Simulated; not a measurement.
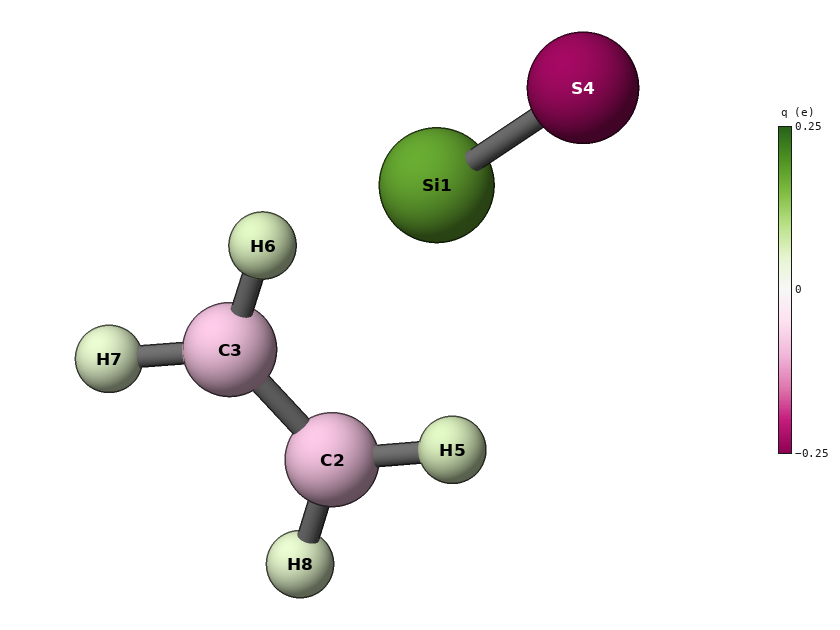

Atoms are coloured by their Mulliken charges. The geometry was computed by an optimisation with PBE-D4/def2-SVP. No frequency run is at hand to confirm it as a minimum. Level of theory: RKS PBE-D4/def2-SVP.

### Which atom carries the highest charge (most positive or least negative)?

Si1 (0.17 e).

### And the lowest?

S4 (−0.23 e).

Give the Mulliken charges atom by atom.

```csv
atom,value (e)
Si1,0.17
C2,−0.08
C3,−0.08
S4,−0.23
H5,0.06
H6,0.06
H7,0.05
H8,0.05
```

Mulliken values depend strongly on the basis set and can even reverse the polarity of a bond.

Run time: the run behind this (8 atoms in its input) took 52 s of wall time on 2 threads of Arm Neoverse V1. The host was shared, and the program was a development build.
